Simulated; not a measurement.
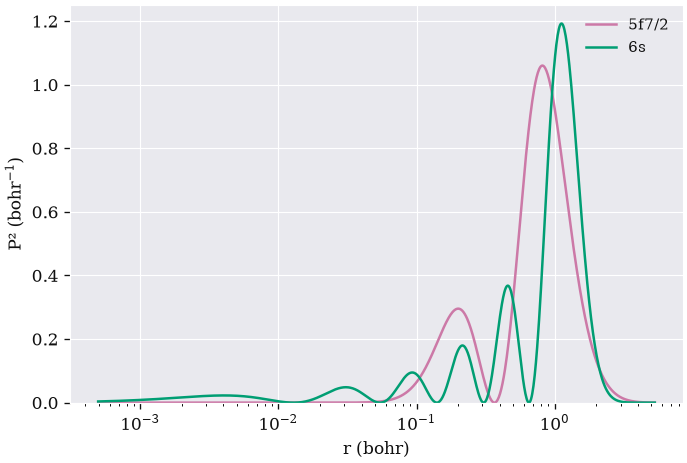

System: the mendelevium ion Md²⁺, configuration [Rn] 5f13 (5f5/2: 6, 5f7/2: 7). Method: Dirac Kohn-Sham, PBEsol, spin-unpolarised, spherical densities, finite nucleus; computed with the in-house radial solver.

The plot shows the radial probability densities P² (large components) of 5f7/2 and 6s.

> Read the plot.

5f7/2: outer maximum at 0.815 bohr, ⟨r⟩ = 1.10 bohr, 1 node, eigenvalue −19.1 eV; 6s: outer maximum at 1.12 bohr, ⟨r⟩ = 1.23 bohr, 5 nodes, eigenvalue −76.3 eV.

The run behind this took 0.28 s (wall time) on one thread (processor not recorded).
